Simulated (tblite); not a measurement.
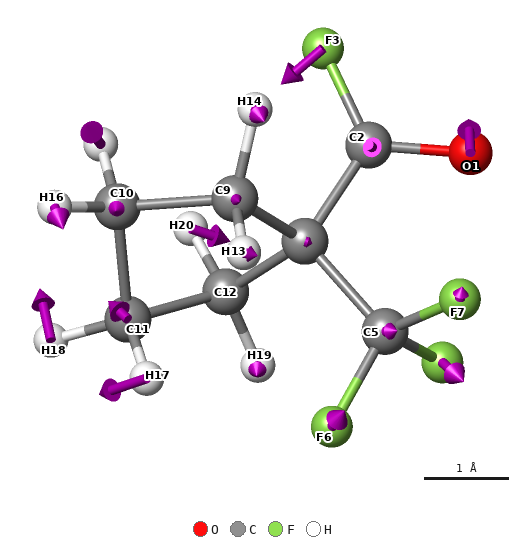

This is a relaxation of C7H8F4O. The starting structure is drawn; purple arrows show the displacements, magnified 2 times. The two geometries are superimposed by the best rigid fit.

A ball-and-stick model, seen face on.

All numbers below come from GFN2-xTB geometry optimisation, gas phase (tblite 0.8.0). 

Question: Describe the change and its energy.

Answer: The energy falls by 23.3 kcal/mol in 69 geometry steps. The atom that moves furthest after the best rigid fit is an H atom (0.45 Å). By element the largest moves are H 0.45 Å, O 0.36 Å, F 0.34 Å, C 0.20 Å. Among the contacts that change: C–F 1.393 → 1.343 Å, C–O 1.225 → 1.176 Å, C–C 1.508 → 1.550 Å, C–C 1.466 → 1.505 Å. Among the angles between lasting bonds that change: F–C–C 124.8° → 109.9°, O–C–C 117.2° → 130.5°, H–C–H 114.2° → 108.0°. Cost: 0.56 s on 1 thread of Arm Neoverse V1, on a shared host.
